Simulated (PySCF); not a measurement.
## Electronic structure of C5H4F4S in real space

```tsv
atom	x (Å)	y (Å)	z (Å)
F	-2.1116	1.0121	-1.4354
C	-1.5165	1.1111	-0.2077
C	-1.5234	-0.2499	0.4908
C	-0.1587	-0.8422	0.3621
C	0.7790	-0.0059	-0.0749
C	2.2249	-0.3284	-0.2649
F	2.6303	-0.1681	-1.5316
F	2.4942	-1.6016	0.0640
F	3.0249	0.4378	0.4924
S	0.2330	1.6265	-0.4333
H	-2.0478	1.9013	0.3286
H	-2.2776	-0.8837	0.0195
H	-1.7808	-0.1400	1.5469
H	0.0294	-1.8695	0.6212
```

Geometry: GFN2-xTB.

All numbers below come from PBE0/pcSseg-1, SCF density, gas phase, non-relativistic in PySCF.

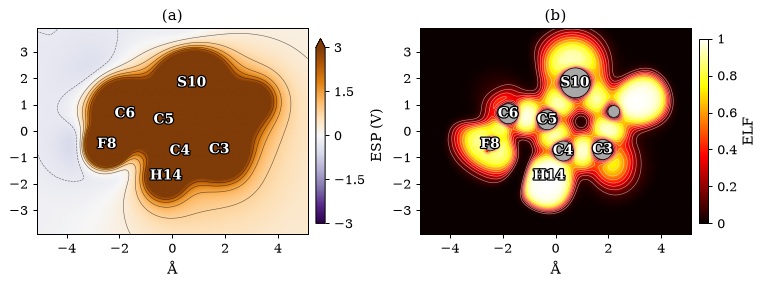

Figure 1. (a) molecular electrostatic potential; (b) electron localisation function on the plane of atoms C3, C4 and C5. Grey discs cover the atomic cores in the ELF map.

### What does the map show?

The section cuts through C, F, S and H sites. C–C (1.33 Å): the ELF peaks at about 0.90 between the atoms (a multiple bond). C–F (1.34 Å): the ELF peaks at about 0.85 between the atoms, as expected for a polar covalent bond. C–S (1.76 Å): the ELF peaks at about 0.90 between the atoms, as expected for a covalent bond. C–H (1.08 Å): the ELF climbs to about 1 towards the hydrogen, as it does in any bond to H; an ordinary covalent bond to hydrogen. C–C (1.49 Å): the ELF peaks at about 0.95 between the atoms (localised, covalent bonding). The ELF also peaks beside F8 and S10, away from the bonds: lone-pair regions. In this plane, outside the dense part of the molecule, the potential is most negative (−0.6 V) near F8.

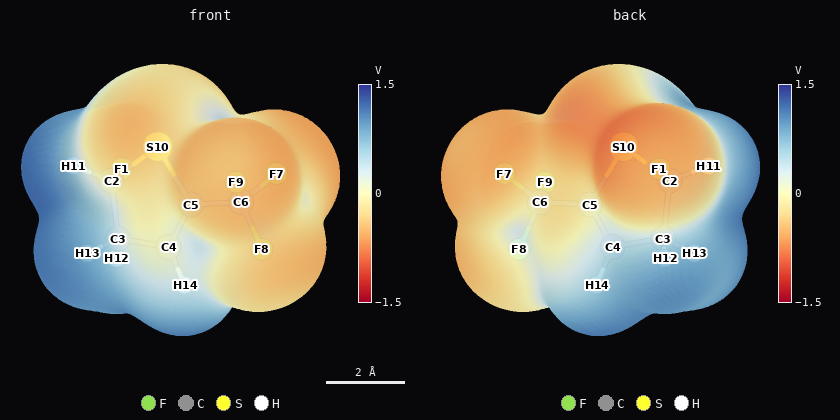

Figure 2. The molecular electrostatic potential painted on the density surface at 0.001 e/bohr³, seen from the front and from behind; red is negative and blue positive.

### Where is the surface potential most negative and most positive?

The most negative region (about −0.8 V, or −18 kcal/mol for a unit charge) lies over F1, the most positive (about +1.2 V, or +28 kcal/mol for a unit charge) over C2, C3, H11 and H13.

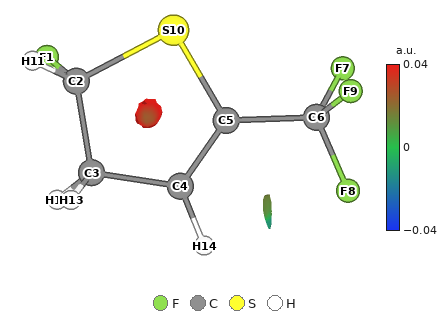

Figure 3. Non-covalent interaction (NCI) plot: the surface where the reduced density gradient is 0.5, for densities under 0.05 a.u., coloured by sign(λ₂)ρ; seen across its widest extent.

### Which non-covalent interactions does the plot reveal?

- Between C4 and H14 on one side and F8 and C6 on the other: a weak contact (green)
- Inside the ring or cage of C2, C3, C4, C5 and S10: steric crowding (red)

Run time: the PBE0/pcSseg-1 NMR shielding run behind this (14 atoms in its input) took 21 s of wall time on one thread of AMD EPYC 9R45, with a peak memory of 0.89 GiB. The host was shared, so the time is rough.
